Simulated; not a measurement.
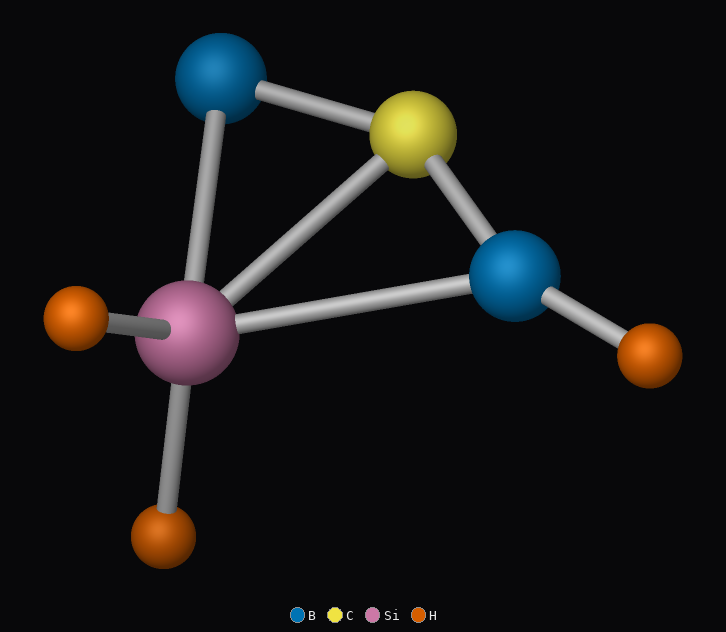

The species is neutral and a spin doublet. The geometry was computed by an optimisation with PBE0-D4/def2-TZVP. No frequency run is at hand to confirm it as a minimum. Method: UKS PBE-D4/def2-TZVPP.

Predict the main results.

The species is CH₃B₂Si.
- ⟨S²⟩ of the determinant: 0.760
- dispersion correction: −15.3 kJ/mol

Run time: the PBE-D4/def2-TZVPP run behind this (7 atoms in its input) took 2.8 s of wall time on 2 threads of Arm Neoverse V2. The host was shared with other jobs. The program was a development build.
